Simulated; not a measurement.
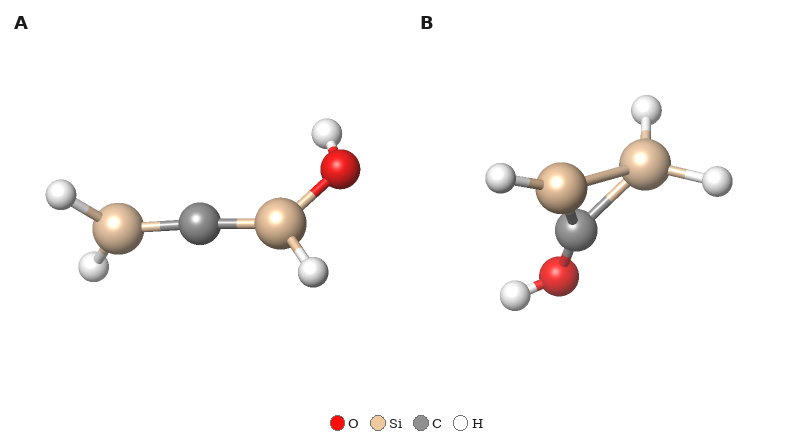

2 stationary structures of one formula. Geometries: PBE0-D4/def2-TZVP. Electronic energies: PBE-D4/def2-TZVPP, without zero-point energy. No frequency run is at hand to confirm each as a minimum.

### Which structure is the most stable?

A is lowest (Cs); B lies 21.9 kcal/mol above it. A is `O[SiH]=C=[SiH2]`, B is `OC1=[SiH][SiH2]1`.

Give E(B) − E(A) in kcal/mol at these levels too: RHF-CCSD(T) (frozen core)/def2-TZVPP; PBE-D4/def2-TZVPP; r2SCAN-D4/def2-TZVPP; ωB97M-V/def2-TZVPP; B3LYP-D4/def2-TZVPP; PBE0-D4/def2-TZVPP; PBE0-D4/def2-TZVP.

```
                               level  E(B) − E(A) (kcal/mol)
RHF-CCSD(T) (frozen core)/def2-TZVPP                   +30.5
                   PBE-D4/def2-TZVPP                   +21.9
                r2SCAN-D4/def2-TZVPP                   +26.9
                  ωB97M-V/def2-TZVPP                   +30.9
                 B3LYP-D4/def2-TZVPP                   +31.5
                  PBE0-D4/def2-TZVPP                   +23.6
                   PBE0-D4/def2-TZVP                   +23.5
```

Run times: 14 timed runs behind this (inputs of 8 atoms) took 2.2 to 69 s of wall time each (median 5.1 s), on 2 threads of Arm Neoverse V1. Of these: PBE-D4/def2-TZVPP (2 runs), 2.2 to 2.4 s each; CCSD(T)/def2-TZVPP (2 runs), 61 to 67 s each. Each time covers all that its run computed. The hosts were shared with other jobs. The program was a development build.
